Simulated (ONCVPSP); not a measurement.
```yaml
element: tantalum
generator: ONCVPSP 4.0.1
type: optimised norm-conserving Vanderbilt (ONCV)
functional: PBEsol
relativity: scalar-relativistic
frozen_core: [Kr] 4d10
valence_charge: 27
reference_configuration: 4f14 5s2 5p6 5d3 6s2
partial_waves: 5s+6s: rc 2.00 bohr, ncon 4, nbas 8, qcut 8 1/bohr, 2 projectors; 5p: rc 1.90 bohr, ncon 3, nbas 7, qcut 9.2 1/bohr, 1 projector; 5d: rc 1.70 bohr, ncon 3, nbas 6, qcut 5.3 1/bohr, 1 projector; 4f: rc 0.85 bohr, ncon 3, nbas 8, qcut 17.8 1/bohr, 2 projectors, debl 0.4 Ha
local_potential: polynomial inside 0.85 bohr (lpopt 2, dvloc0 1 Ha)
core_correction: none
```

In the f channel the program set the typed energies aside and used -0.909, 0.250 Ha.

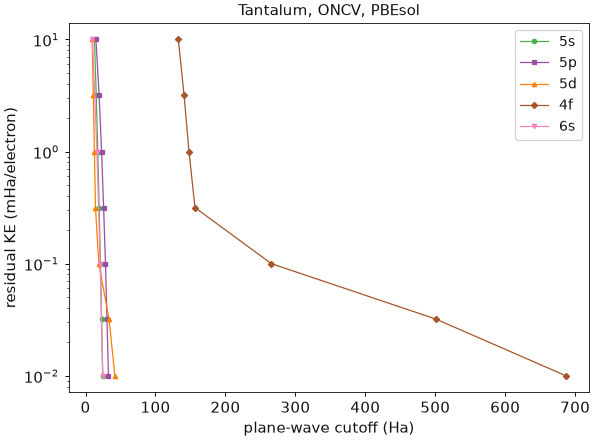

Residual kinetic energy of the pseudo-waves (the first of each channel, and further valence shells) beyond the plane-wave cutoff, as the generator prints it.

Q: Which cutoffs does the potential need for its occupied states?

A: 148 Ha for 1 mHa and 266 Ha for 0.1 mHa per electron. The first is set by 4f.

Q: At which cutoff does each wave reach 1 mHa per electron?

A: 4f: 148 Ha; 5p: 23 Ha; 5s: 18 Ha; 6s: 16 Ha; 5d: 13 Ha.

Q: Which wave is the hardest at 1 mHa per electron, and which settings govern it?

A: 4f, with rc = 0.85 bohr and qcut = 17.8 1/bohr. The optimisation minimises, but can't always remove, the kinetic energy above qcut²/2 = 158.4 Ha, and a larger rc would as a rule soften the wave at some cost in transferability.

The ONCVPSP run behind this took 4.9 s of wall time on one thread (processor not recorded).
